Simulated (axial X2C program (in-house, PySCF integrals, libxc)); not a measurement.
Relativistic diatomic calculation, with input and output: AtBe

AtBe, single determinant with Ω = 1/2. Computed at this level: HF, two-component X2C with atomic mean-field Coulomb and Gaunt terms, At dyall-cv3z, Be dyall-cv3z (cores contracted) (axial X2C program (in-house, PySCF integrals, libxc)).

**The input**
```
{"zs": [85, 4], "q": 0, "bas": ["dyall-cv3z", "dyall-cv3z"], "levels": ["PBE0", "HF", "TPSSh"], "cc": true, "r0": 2.49, "thr": -1.0, "nmax": 90, "npts": 10, "nst": 2, "ntry": 6}
```

The line is the task of a batch: nuclear charges, charge, bases, the levels to run, a first guess of the distance and further settings. This report covers HF with spin-orbit coupling. The log is that of the reference distance 2.302 Å.

The run was one of a batch that the task file lists, launched with:
```bash
python <driver script> task.json out
```

**Log**
```
two-component X2C + atomic mean field  HF
basis functions 202  fitting functions 1068  grid points 5080
iter        total energy     max residual
   1     -22893.006631024     1.16e+00
   2     -22893.038188153     1.21e-02
   3     -22893.039033425     2.72e-02
   4     -22893.039210656     6.76e-03
   5     -22893.039242576     1.36e-03
   6     -22893.039246475     7.69e-04
   7     -22893.039246867     9.34e-05
   8     -22893.039246986     1.51e-04
   9     -22893.039247012     7.96e-05
  10     -22893.039247018     7.27e-06
  11     -22893.039247020     1.42e-05
  12     -22893.039247020     5.03e-06
  13     -22893.039247020     4.97e-07
converged
one-electron -31382.40893029  Coulomb 8851.85230077  exact exchange -417.66982412  xc functional 0.00000000  nuclear repulsion 78.15823272  atomic mean-field constant -22.97102610
correlated 9  virtual 211  natural virtual 90  E(MP2) -0.145028709  MP2 remainder -0.003495039
iter   CCSD correlation   residual
   1     -0.152525278   8.91e-02
   2     -0.156871117   3.59e-02
   3     -0.157587282   1.48e-02
   4     -0.157668245   6.49e-03
   5     -0.157703296   1.96e-03
   6     -0.157701994   6.64e-04
   7     -0.157703975   2.46e-04
   8     -0.157703816   9.38e-05
   9     -0.157703675   4.13e-05
  10     -0.157703869   1.66e-05
  11     -0.157703966   6.98e-06
  12     -0.157703998   2.78e-06
  13     -0.157704003   1.20e-06
(T) -0.006811445247327846  T1 0.0223  D1 0.0339  max T2 0.048
```

**The points of the curve**

| R (Å) | E (hartree) | dipole (D; origin at the first atom, positive when the second is positive) | highest filled (eV) | lowest empty (eV) |
| --- | --- | --- | --- | --- |
| 2.003 | −22893.015038 | −0.47 | −8.31 | 0.76 |
| 2.095 | −22893.028752 | −0.14 | −8.41 | 0.66 |
| 2.164 | −22893.034812 | 0.12 | −8.47 | 0.58 |
| 2.233 | −22893.038105 | 0.39 | −8.53 | 0.49 |
| 2.302 | −22893.039247 | 0.66 | −8.57 | 0.39 |
| 2.383 | −22893.038502 | 0.97 | −8.60 | 0.27 |
| 2.463 | −22893.036109 | 1.27 | −8.61 | 0.14 |
| 2.567 | −22893.031387 | 1.64 | −8.52 | −0.03 |
| 2.693 | −22893.024240 | 2.00 | −8.40 | −0.23 |
| 2.877 | −22893.013676 | 2.14 | −8.35 | −0.47 |

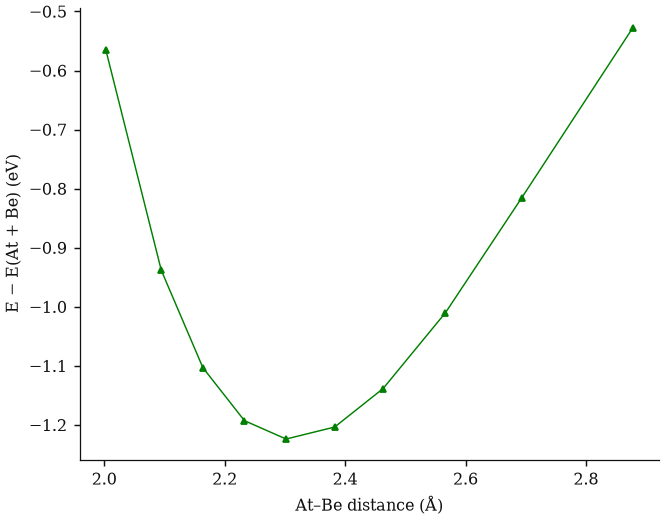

Energy at 10 bond lengths, for one set of occupations held fixed; the line joins the points. A polynomial of degree 6 through 9 points gives rₑ = 2.312 Å, ωₑ = 535.2 cm⁻¹, ωₑxₑ = 3.1 cm⁻¹ and Bₑ = 0.3649 cm⁻¹. The minimum lies 1.22 eV below At + Be, each computed as one determinant at the same level.

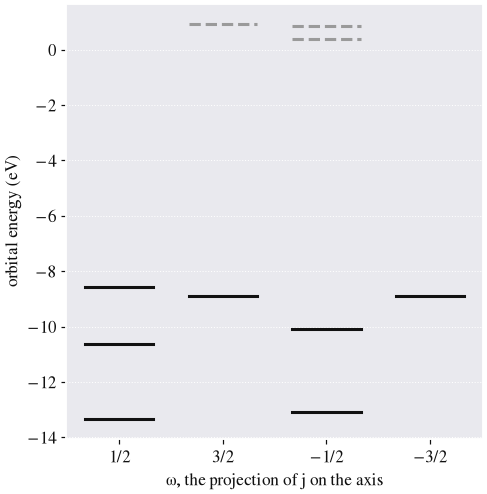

Orbital energies near the frontier at 2.30 Å, filled (solid) and empty (dashed). The highest filled spinor (1/2; 45 % Be p, 29 % Be s) lies at −8.57 eV, the lowest empty one (−1/2; 70 % Be s, 19 % Be p) at 0.39 eV.

**Results in brief**

| quantity | value |
| --- | --- |
| outcome | converged |
| bond length rₑ | 2.312 Å |
| ωₑ | 535.2 cm⁻¹ |
| energy at the minimum | −22893.03926 hartree |
| depth below the fragments | 1.22 eV |
| hardware | 1 thread of Arm Neoverse V1, 24 GiB of memory available, shared host |
| wall time | 14 s |
| peak memory | 0.62 GiB |

**Notes**

Hartree–Fock lacks correlation, so it usually binds too weakly.
